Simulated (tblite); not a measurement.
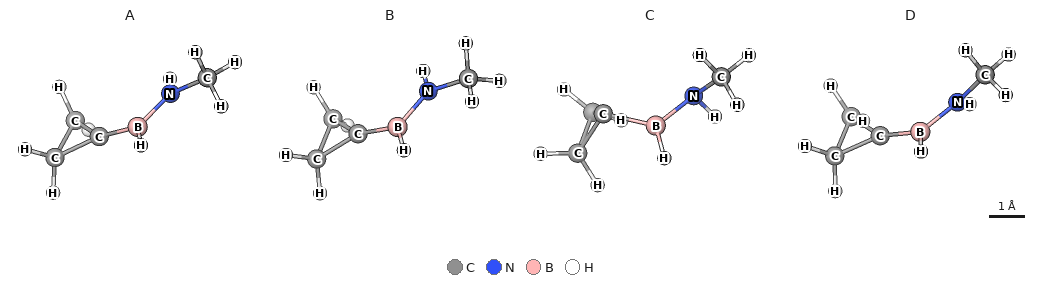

4 geometries from one relaxation of C₄H₉BN (multiplicity 2), in shuffled order. A ball-and-stick model, seen from a free direction.

These are results of GFN2-xTB geometry optimisation, gas phase in tblite, not measurements. 

Q: Put them in the order of the run, from the start to the converged end.

A: C, D, A, B. They are steps 0, 16, 46, 113, at +49.5 kcal/mol, +12.7 kcal/mol, +1.64 kcal/mol relative to the last. Over 113 geometry steps the energy falls by 49.5 kcal/mol. The atom that moves furthest after the best rigid fit is an H atom (1.64 Å). By element the largest moves are H 1.64 Å, C 0.87 Å, N 0.48 Å, B 0.16 Å. Near-neighbour distances that change, for instance: B–C 1.598 → 1.490 Å, B–N 1.511 → 1.405 Å, C–C 1.533 → 1.467 Å, C–N 1.475 → 1.437 Å. Bond angles that change, for instance: B–C–C 112.9° → 149.7°, B–C–C 112.3° → 148.3°, C–N–B 110.0° → 127.7°.

Run time: the GFN2-xTB geometry optimisation behind this (15 atoms in its input) took 0.45 s on one thread of Arm Neoverse V2, with a peak memory of 0.17 GiB. The host was shared with other jobs.
